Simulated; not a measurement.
```xyz
6
Lattice="3.6170 0.0000 0.0000 0.0000 3.8662 0.0000 0.0000 0.0000 10.5647" Properties=species:S:1:pos:R:3 pbc="T T T"
Rb    0.0000    1.9331    7.0199
Zr    0.0000    0.0000    0.6310
Zr    1.8085    0.0000    3.6015
Si    1.8085    1.9331    1.6998
Si    1.8085    1.9331    9.9468
Si    0.0000    1.9331    3.5128
```

Space group Pmm2; a cell that goes back to a database of computed crystals (as listed there, or changed since), not necessarily the ambient phase; a generated structure, not necessarily the stable one; computed without spin polarisation.

Theory: DFT PBE, scalar-relativistic, plane waves, PAW.

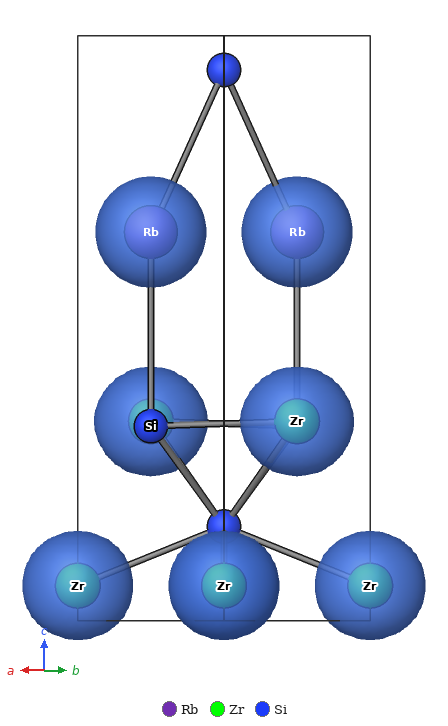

RbZr2Si3. Isosurface of the valence pseudo-density at 0.6 e/Å³ (blue), seen along [110]. Sticks mark near contacts.

### What does this surface tell about the bonding?

At this value the density breaks into separate islands; it holds about 50 % of the electrons treated as valence (semicore included). It bridges none of the near contacts. It is pinched off along the shortest Si–Si (2.32 Å), Zr–Si (2.65 Å), Rb–Si (3.44 Å) and Si–Si (2.56 Å) contacts. On the grid the lowest density along these lines, outside the cores, is 0.45 e/Å³ (Si–Si, 2.32 Å), 0.34 e/Å³ (Zr–Si, 2.65 Å), 0.08 e/Å³ (Rb–Si, 3.44 Å) and 0.37 e/Å³ (Si–Si, 2.56 Å).

### How much charge does the calculation move between the atoms?

Electrons move from Rb and Zr towards Si. Bader charges: Rb +0.62, Zr +1.01 to +1.38 and Si −1.05 to −0.92 e.

Cost: the PBE single point behind this (6 atoms in its input) needed 3.6 min on one thread of Arm Neoverse V1, with a peak memory of 0.79 GiB. The command was `dft run input.yaml --threads 1 --pin off --max-ram 2560MiB --backend cpu --events-out ev --progress --plain --runs-dir out`. The host was shared, so the time is rough. The program was a development build.
